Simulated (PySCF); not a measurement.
## Run report: AsH$_{6}$ (charge −1), single-point calculation

AsH$_{6}$, charge −1, computed with RKS-based PBE0, As def2-TZVPD, H def2-TZVPD; non-relativistic Hamiltonian; density fitting (PySCF 2.14.0).

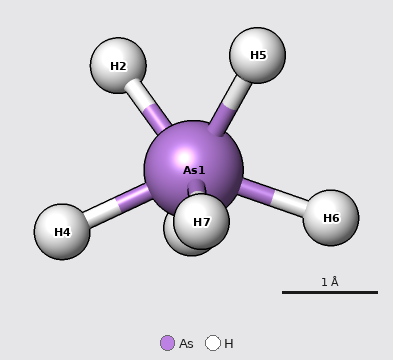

**Figure 1.** The structure as given in the input (ball-and-stick view, seen at a tilt; atoms are numbered from 1 in the order of the input). Bond lengths as drawn: As–H 1.53 Å.

Input
```python
from pyscf import gto, scf, dft
mol = gto.M(atom='''
As     0.000000     0.000000     0.000000
H      1.154700     0.000000     1.003800
H     -0.577400     1.000000     1.003800
H     -0.577400    -1.000000     1.003800
H      1.154700     0.000000    -1.003800
H     -0.577400     1.000000    -1.003800
H     -0.577400    -1.000000    -1.003800''',
    basis={'As': 'def2-TZVPD', 'H': 'def2-TZVPD'},
    charge=-1, spin=0)
mf = dft.RKS(mol, xc='PBE0')
mf.grids.atom_grid = (50, 194)
aux = {'As': 'def2-universal-JKFIT', 'H': 'def2-universal-JKFIT'}
mf = mf.density_fit(auxbasis=aux)
mf.conv_tol = 1e-08
mf.diis_space = 10
mf.max_cycle = 60
mf.init_guess = 'minao'
mf.verbose = 4
mf.kernel()
```

The script is an equivalent of the set-up of the self-consistent field. The run itself was carried out by a driver, which started from the orbitals of the step before it where there was one and computed the further properties.

Launch command:
```bash
OMP_NUM_THREADS=4 python axn.py task.json out
```

What the program printed
```
init E= -2238.32958509404
  HOMO = -0.210523916954206  LUMO = -0.0592458102501219  gap/eV = 4.11649
cycle= 1 E= -2238.9363365059  delta_E= -0.607  |g|= 0.429  |ddm|= 2.14
  HOMO = 0.0534806443840539  LUMO = 0.168074508813531  gap/eV = 3.11826
cycle= 2 E= -2238.96022462482  delta_E= -0.0239  |g|= 0.314  |ddm|= 1.28
  HOMO = 0.017523098029706  LUMO = 0.151359814369032  gap/eV = 3.64188
cycle= 3 E= -2238.97018832928  delta_E= -0.00996  |g|= 0.0103  |ddm|= 0.298
  HOMO = 0.0101731674995361  LUMO = 0.147592332395839  gap/eV = 3.73937
cycle= 4 E= -2238.97022727463  delta_E= -3.89e-05  |g|= 0.00177  |ddm|= 0.0202
  HOMO = 0.0103485021072462  LUMO = 0.147591522676429  gap/eV = 3.73457
cycle= 5 E= -2238.97022781141  delta_E= -5.37e-07  |g|= 0.00154  |ddm|= 0.0101
  HOMO = 0.0101261924131143  LUMO = 0.147461261897089  gap/eV = 3.73708
cycle= 6 E= -2238.97022835176  delta_E= -5.4e-07  |g|= 9.29e-05  |ddm|= 0.00139
  HOMO = 0.0101267365002216  LUMO = 0.147458947194658  gap/eV = 3.73700
cycle= 7 E= -2238.97022835416  delta_E= -2.4e-09  |g|= 6.83e-06  |ddm|= 0.000385
  HOMO = 0.0101240484990539  LUMO = 0.147457265208218  gap/eV = 3.73703
```

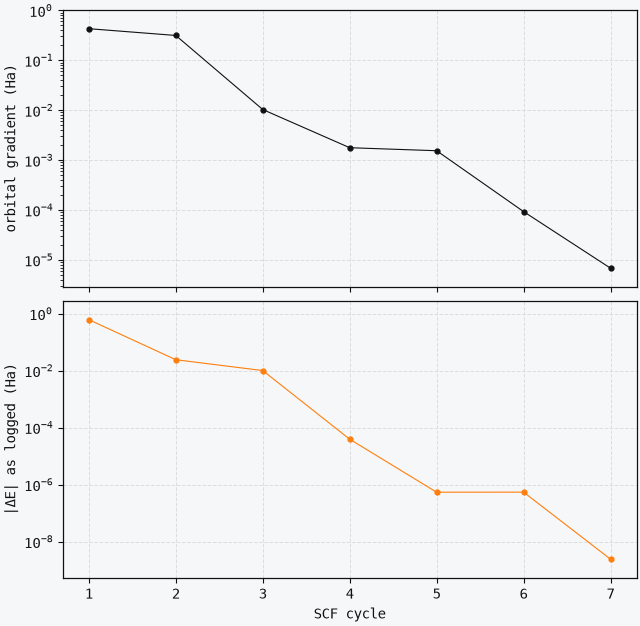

**Figure 2.** Convergence of the self-consistent field: orbital gradient and size of the energy change against the SCF cycle. The residual falls at every step.

```
Extra cycle  E= -2238.97022835419  delta_E= -2.77e-11  |g|= 3.77e-06  |ddm|= 5.71e-05
converged SCF energy = -2238.97022835419
```

Summary

| quantity | value |
| --- | --- |
| outcome | converged |
| SCF energy | −2238.970228 hartree |
| hardware | 4 threads of Arm Neoverse V2, 24 GiB of memory available, shared host |
| wall time | 2.2 s (CPU time 6.4 s) |
| peak memory | 0.47 GiB |
